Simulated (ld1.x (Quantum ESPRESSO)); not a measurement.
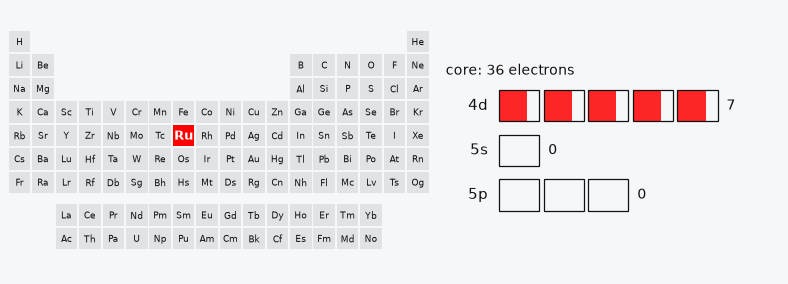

Left, the place of ruthenium in the periodic table; right, the valence shells of the reference configuration: a box for each of the 2l + 1 orbitals, shaded by the share of the shell that is filled, with the electron count at the right.

Run report: Ru, pseudopotential generation (part 1 of 2)

- system: ruthenium (Ru, Z = 44), core [Kr], reference valence 4d7 5s0 5p0 (an ion of charge +1), valence charge 8.
- method: TM potential, PBE, scalar-relativistic, made with ld1.x (Quantum ESPRESSO) 7.5

The input:
```
 &input
   title='Ru', zed=44., rel=1, dft='PBE', iswitch=3,
   config='[Kr] 4d7 5s0 5p0',
   nld=3, rlderiv=2.35, eminld=-3.0, emaxld=5.0, deld=0.02
 /
 &inputp
   pseudotype=2, tm=.true., lloc=2,
   nlcc=.true., new_core_ps=.true., rcore=1.20,
   file_pseudopw='Ru.UPF', file_wfcaegen='ae.wfc', file_wfcncgen='nc.wfc', file_beta='beta', file_chi='chi'
 /
3
5S  1  0   0.00   0.00  2.15  2.15  0.0
5P  2  1   0.00   0.00  1.25  1.25  0.0
4D  3  2   7.00   0.00  1.65  1.65  0.0
 &test
   configts(1)='4d7 5s0 5p0'
 /
```

Input of the test run:
```
 &input
   title='Ru', zed=44., rel=1, dft='PBE', iswitch=2,
   config='[Kr] 4d7 5s0 5p0'
 /
 &test
   file_pseudo='Ru.UPF', nconf=8,
   configts(1)='4d7 5s0 5p0',
   configts(2)='4d7 5s1 5p0',
   configts(3)='4d6 5s0 5p0',
   configts(4)='4d5 5s0 5p0',
   configts(5)='4d7.5 5s0.5 5p0',
   configts(6)='4d4 5s0 5p0',
   configts(7)='4d6 5s1 5p0',
   configts(8)='4d8 5s0 5p0'
 /
```

Command:
```bash
ld1.x < Ru.in > Ru.out
```

Output:
```
     Program LD1 v.7.5
     --------------------------- All-electron run ----------------------------

     Ru
     scalar relativistic calculation

     atomic number is 44.00
     dft =PBE   lsd =0 sic =0 latt =0  beta=0.20 tr2=1.0E-14
     Exchange-correlation= PBE
                           (   1   4   3   4   0   0   0)
     mesh =1233 r(mesh) = 101.06970 a.u. xmin = -7.00 dx = 0.01250
     1 Ry =  13.60569312 eV, c = 137.03599908

     n l     nl                  e(Ry)          e(Ha)          e(eV)
     1 0     1S 1( 2.00)     -1612.9276      -806.4638    -21944.9979
     2 0     2S 1( 2.00)      -232.3617      -116.1809     -3161.4426
     2 1     2P 1( 6.00)      -208.1583      -104.0792     -2832.1381
     3 0     3S 1( 2.00)       -41.3618       -20.6809      -562.7566
     3 1     3P 1( 6.00)       -33.4077       -16.7038      -454.5347
     4 0     4S 1( 2.00)        -6.1572        -3.0786       -83.7727
     4 1     4P 1( 6.00)        -3.9581        -1.9790       -53.8525
     3 2     3D 1(10.00)       -20.6104       -10.3052      -280.4186
     4 2     4D 1( 7.00)        -0.9219        -0.4609       -12.5430
     5 0     5S 1( 0.00)        -0.7714        -0.3857       -10.4957
     5 1     5P 1( 0.00)        -0.4498        -0.2249        -6.1204

     final scf error:  1.4E-15 reached in  33 iterations

     Etot =   -9060.974636 Ry,   -4530.487318 Ha, -123280.840289 eV

     Ekin =    9369.976327 Ry,    4684.988164 Ha,  127485.022478 eV
     Encl =  -21835.090324 Ry,  -10917.545162 Ha, -297081.538259 eV
     Eh   =    3670.593462 Ry,    1835.296731 Ha,   49940.968223 eV
     Exc  =    -266.454101 Ry,    -133.227051 Ha,   -3625.292731 eV

     normalization and overlap integrals

     s(1S/1S) =  1.000000  <r> =   0.0334  <r2> =    0.0015  r(max) =   0.0216
     s(2S/2S) =  1.000000  <r> =   0.1457  <r2> =    0.0250  r(max) =   0.1229
     s(2P/2P) =  1.000000  <r> =   0.1270  <r2> =    0.0197  r(max) =   0.0981
     s(3S/3S) =  1.000000  <r> =   0.4027  <r2> =    0.1856  r(max) =   0.3600
     s(3P/3P) =  1.000000  <r> =   0.4030  <r2> =    0.1888  r(max) =   0.3555
     s(4S/4S) =  1.000000  <r> =   1.0197  <r2> =    1.1789  r(max) =   0.9193
     s(4P/4P) =  1.000000  <r> =   1.1293  <r2> =    1.4633  r(max) =   0.9785
     s(3D/3D) =  1.000000  <r> =   0.3841  <r2> =    0.1767  r(max) =   0.3022
     s(4D/4D) =  1.000000  <r> =   1.6422  <r2> =    3.3079  r(max) =   1.2102
     s(5S/5S) =  1.000000  <r> =   3.0598  <r2> =   10.6397  r(max) =   2.5943
     s(5P/5P) =  1.000000  <r> =   3.9514  <r2> =   17.8269  r(max) =   3.3311

     ------------------------ End of All-electron run ------------------------

     --------------------- Generating NC pseudopotential ---------------------

      Generating local pot.: lloc=2, matching radius rcloc =   1.6500

      Computing core charge for nlcc:

       r > 1.21 : true rho core
      Core charge pseudized with two Bessel functions
      Integrated core pseudo-charge :  11.98

      Wfc   5S  rcut= 2.151  Using Troullier-Martins method

      Wfc   5P  rcut= 1.241  Using Troullier-Martins method

     ------------------- End of pseudopotential generation -------------------

     --------------------------- All-electron run ----------------------------

     Ru
     scalar relativistic calculation

     atomic number is 44.00
     dft =PBE   lsd =0 sic =0 latt =0  beta=0.20 tr2=1.0E-14
     Exchange-correlation= PBE
                           (   1   4   3   4   0   0   0)
     mesh =1233 r(mesh) = 101.06970 a.u. xmin = -7.00 dx = 0.01250
     1 Ry =  13.60569312 eV, c = 137.03599908

     n l     nl                  e(Ry)          e(Ha)          e(eV)
     1 0     1S 1( 2.00)     -1612.9276      -806.4638    -21944.9979
     2 0     2S 1( 2.00)      -232.3617      -116.1809     -3161.4426
     2 1     2P 1( 6.00)      -208.1583      -104.0792     -2832.1381
     3 0     3S 1( 2.00)       -41.3618       -20.6809      -562.7566
     3 1     3P 1( 6.00)       -33.4077       -16.7038      -454.5347
     4 0     4S 1( 2.00)        -6.1572        -3.0786       -83.7727
     4 1     4P 1( 6.00)        -3.9581        -1.9790       -53.8525
     3 2     3D 1(10.00)       -20.6104       -10.3052      -280.4186
     4 2     4D 1( 7.00)        -0.9219        -0.4609       -12.5430
     5 0     5S 1( 0.00)        -0.7714        -0.3857       -10.4957
     5 1     5P 1( 0.00)        -0.4498        -0.2249        -6.1204

     final scf error:  1.4E-15 reached in  33 iterations

     Etot =   -9060.974636 Ry,   -4530.487318 Ha, -123280.840289 eV

     Ekin =    9369.976327 Ry,    4684.988164 Ha,  127485.022478 eV
     Encl =  -21835.090324 Ry,  -10917.545162 Ha, -297081.538259 eV
     Eh   =    3670.593462 Ry,    1835.296731 Ha,   49940.968223 eV
     Exc  =    -266.454101 Ry,    -133.227051 Ha,   -3625.292731 eV

     normalization and overlap integrals

     s(1S/1S) =  1.000000  <r> =   0.0334  <r2> =    0.0015  r(max) =   0.0216
     s(2S/2S) =  1.000000  <r> =   0.1457  <r2> =    0.0250  r(max) =   0.1229
     s(2P/2P) =  1.000000  <r> =   0.1270  <r2> =    0.0197  r(max) =   0.0981
     s(3S/3S) =  1.000000  <r> =   0.4027  <r2> =    0.1856  r(max) =   0.3600
     s(3P/3P) =  1.000000  <r> =   0.4030  <r2> =    0.1888  r(max) =   0.3555
     s(4S/4S) =  1.000000  <r> =   1.0197  <r2> =    1.1789  r(max) =   0.9193
     s(4P/4P) =  1.000000  <r> =   1.1293  <r2> =    1.4633  r(max) =   0.9785
     s(3D/3D) =  1.000000  <r> =   0.3841  <r2> =    0.1767  r(max) =   0.3022
     s(4D/4D) =  1.000000  <r> =   1.6422  <r2> =    3.3079  r(max) =   1.2102
     s(5S/5S) =  1.000000  <r> =   3.0598  <r2> =   10.6397  r(max) =   2.5943
     s(5P/5P) =  1.000000  <r> =   3.9514  <r2> =   17.8269  r(max) =   3.3311

     ------------------------ End of All-electron run ------------------------

     Computing logarithmic derivative in   2.36217

       Warning: n=2, l=1 expected 0 nodes, found 1
       Setting wfc to zero for this iteration
       (This warning will only be printed once per wavefunction)

     Computing logarithmic derivative in   2.36217
     Computing the partial wave expansion
     R is outside the sphere for l=    0 j= 0.00
     R is outside the sphere for l=    1 j= 0.00
       no projector for channel:   2

     ---------------------- Testing the pseudopotential ----------------------

     Ru
     scalar relativistic calculation

     atomic number is 44.00   valence charge is  8.00
     dft =PBE   lsd =0 sic =0 latt =0  beta=0.20 tr2=1.0E-14
     mesh =1233 r(mesh) = 101.06970 xmin = -7.00 dx = 0.01250

     n l     nl             e AE (Ry)        e PS (Ry)    De AE-PS (Ry)
     3 2     4D   1( 7.00)       -0.92189       -0.92190        0.00000
     1 0     5S   1( 0.00)       -0.77142       -0.77142       -0.00000
     2 1     5P   1( 0.00)       -0.44984       -0.44984        0.00000

     eps = 3.8E-15  iter = 13

     Etot =   -9060.974636 Ry,   -4530.487318 Ha, -123280.840289 eV
     Etotps =   -52.911962 Ry,     -26.455981 Ha,    -719.903918 eV

     Ekin =      34.308055 Ry,      17.154028 Ha,     466.784870 eV
     Encl =     -84.747912 Ry,     -42.373956 Ha,   -1153.054080 eV
     Ehrt =      27.153860 Ry,      13.576930 Ha,     369.447084 eV
     Ecxc =     -29.625965 Ry,     -14.812983 Ha,    -403.081792 eV
     (Ecc =     -20.137098 Ry,     -10.068549 Ha,    -273.979178 eV)

     ---------------------- End of pseudopotential test ----------------------
```

Output of the test run (extracts):
```
     ---------------------- Testing the pseudopotential ----------------------

     Ru
     scalar relativistic calculation

     atomic number is 44.00   valence charge is  8.00
     dft =PBE   lsd =0 sic =0 latt =0  beta=0.20 tr2=1.0E-14
     mesh =1233 r(mesh) = 101.06970 xmin = -7.00 dx = 0.01250

     n l     nl             e AE (Ry)        e PS (Ry)    De AE-PS (Ry)
     3 2     4D   1( 7.00)       -0.92189       -0.92190        0.00000
     1 0     5S   1( 0.00)       -0.77142       -0.77142       -0.00000
     2 1     5P   1( 0.00)       -0.44984       -0.44984        0.00000

     eps = 4.0E-15  iter = 13

     Etot =   -9060.974636 Ry,   -4530.487318 Ha, -123280.840289 eV
     Etotps =   -52.911962 Ry,     -26.455981 Ha,    -719.903918 eV

     Ekin =      34.308055 Ry,      17.154028 Ha,     466.784870 eV
     Encl =     -84.747912 Ry,     -42.373956 Ha,   -1153.054079 eV
     Ehrt =      27.153860 Ry,      13.576930 Ha,     369.447083 eV
     Ecxc =     -29.625965 Ry,     -14.812983 Ha,    -403.081792 eV
     (Ecc =     -20.137098 Ry,     -10.068549 Ha,    -273.979178 eV)

     ---------------------- End of pseudopotential test ----------------------

     ---------------------- Testing the pseudopotential ----------------------

     Ru
     scalar relativistic calculation

     atomic number is 44.00   valence charge is  8.00
     dft =PBE   lsd =0 sic =0 latt =0  beta=0.20 tr2=1.0E-14
     mesh =1233 r(mesh) = 101.06970 xmin = -7.00 dx = 0.01250

     n l     nl             e AE (Ry)        e PS (Ry)    De AE-PS (Ry)
     3 2     4D   1( 7.00)       -0.38235       -0.38413        0.00178
     1 0     5S   1( 1.00)       -0.31159       -0.31034       -0.00124
     2 1     5P   1( 0.00)       -0.06706       -0.06706        0.00000

     eps = 9.8E-15  iter = 13

     Etot =   -9061.510603 Ry,   -4530.755302 Ha, -123288.132501 eV
     Etotps =   -53.447269 Ry,     -26.723634 Ha,    -727.187139 eV
     dEtot_ae =      -0.535968 Ry
     dEtot_ps =      -0.535307 Ry,   Delta E=      -0.000661 Ry

     Ekin =      33.608164 Ry,      16.804082 Ha,     457.262363 eV
     Encl =     -88.814100 Ry,     -44.407050 Ha,   -1208.377388 eV
     Ehrt =      31.253390 Ry,      15.626695 Ha,     425.224037 eV
     Ecxc =     -29.903851 Ry,     -14.951926 Ha,    -406.862625 eV
     (Ecc =     -20.137098 Ry,     -10.068549 Ha,    -273.979178 eV)
     Epseu=       0.409128 Ry,       0.204564 Ha,       5.566474 eV

     ---------------------- End of pseudopotential test ----------------------

     ---------------------- Testing the pseudopotential ----------------------

     Ru
     scalar relativistic calculation

     atomic number is 44.00   valence charge is  8.00
     dft =PBE   lsd =0 sic =0 latt =0  beta=0.20 tr2=1.0E-14
     mesh =1233 r(mesh) = 101.06970 xmin = -7.00 dx = 0.01250

     n l     nl             e AE (Ry)        e PS (Ry)    De AE-PS (Ry)
     3 2     4D   1( 6.00)       -1.77401       -1.78644        0.01243  !
     1 0     5S   1( 0.00)       -1.40128       -1.40196        0.00068
     2 1     5P   1( 0.00)       -0.98924       -0.98924        0.00000

     eps = 1.7E-15  iter = 12

     Etot =   -9059.637961 Ry,   -4529.818980 Ha, -123262.653900 eV
     Etotps =   -51.570209 Ry,     -25.785104 Ha,    -701.648436 eV
     dEtot_ae =       1.336675 Ry
     dEtot_ps =       1.341753 Ry,   Delta E=      -0.005078 Ry

     Ekin =      32.427248 Ry,      16.213624 Ha,     441.195187 eV
     Encl =     -76.614168 Ry,     -38.307084 Ha,   -1042.388857 eV
     Ehrt =      21.380667 Ry,      10.690333 Ha,     290.898792 eV
     Ecxc =     -28.763956 Ry,     -14.381978 Ha,    -391.353558 eV
     (Ecc =     -20.137098 Ry,     -10.068549 Ha,    -273.979178 eV)

     ---------------------- End of pseudopotential test ----------------------

     ---------------------- Testing the pseudopotential ----------------------

     Ru
     scalar relativistic calculation

     atomic number is 44.00   valence charge is  8.00
     dft =PBE   lsd =0 sic =0 latt =0  beta=0.20 tr2=1.0E-14
     mesh =1233 r(mesh) = 101.06970 xmin = -7.00 dx = 0.01250

     n l     nl             e AE (Ry)        e PS (Ry)    De AE-PS (Ry)
     3 2     4D   1( 5.00)       -2.74533       -2.78565        0.04032  !
     1 0     5S   1( 0.00)       -2.11289       -2.12156        0.00867  !
     2 1     5P   1( 0.00)       -1.61922       -1.61922        0.00000

     eps = 1.1E-16  iter =  9

     Etot =   -9057.387242 Ry,   -4528.693621 Ha, -123232.031306 eV
     Etotps =   -49.294331 Ry,     -24.647166 Ha,    -670.683543 eV
     dEtot_ae =       3.587394 Ry
     dEtot_ps =       3.617631 Ry,   Delta E=      -0.030237 Ry

     Ekin =      29.523604 Ry,      14.761802 Ha,     401.689091 eV
     Encl =     -66.861074 Ry,     -33.430537 Ha,    -909.691256 eV
     Ehrt =      15.728293 Ry,       7.864147 Ha,     213.994331 eV
     Ecxc =     -27.685154 Ry,     -13.842577 Ha,    -376.675708 eV
     (Ecc =     -20.137098 Ry,     -10.068549 Ha,    -273.979178 eV)

     ---------------------- End of pseudopotential test ----------------------

     ---------------------- Testing the pseudopotential ----------------------

     Ru
     scalar relativistic calculation

     atomic number is 44.00   valence charge is  8.00
     dft =PBE   lsd =0 sic =0 latt =0  beta=0.20 tr2=1.0E-14
     mesh =1233 r(mesh) = 101.06970 xmin = -7.00 dx = 0.01250

     n l     nl             e AE (Ry)        e PS (Ry)    De AE-PS (Ry)
     3 2     4D   1( 7.50)       -0.30249       -0.30188       -0.00061
     1 0     5S   1( 0.50)       -0.27921       -0.27933        0.00012
     2 1     5P   1( 0.00)       -0.05202       -0.05202        0.00000

     eps = 2.6E-15  iter = 13

     Etot =   -9061.533934 Ry,   -4530.766967 Ha, -123288.449923 eV
     Etotps =   -53.471039 Ry,     -26.735519 Ha,    -727.510543 eV
     dEtot_ae =      -0.559298 Ry
     dEtot_ps =      -0.559077 Ry,   Delta E=      -0.000221 Ry

     Ekin =      34.473601 Ry,      17.236800 Ha,     469.037234 eV
     Encl =     -89.946248 Ry,     -44.973124 Ha,   -1223.781051 eV
     Ehrt =      31.890045 Ry,      15.945022 Ha,     433.886165 eV
     Ecxc =     -30.075237 Ry,     -15.037619 Ha,    -409.194449 eV
     (Ecc =     -20.137098 Ry,     -10.068549 Ha,    -273.979178 eV)
     Epseu=       0.186801 Ry,       0.093401 Ha,       2.541557 eV

     ---------------------- End of pseudopotential test ----------------------
```

(Continued in part 2.) Outcome of the run: generated, with a ghost state; ld1.x warns of wrong node counts.

Run time: the run behind this took 1.5 s of wall time on one thread (processor not recorded).
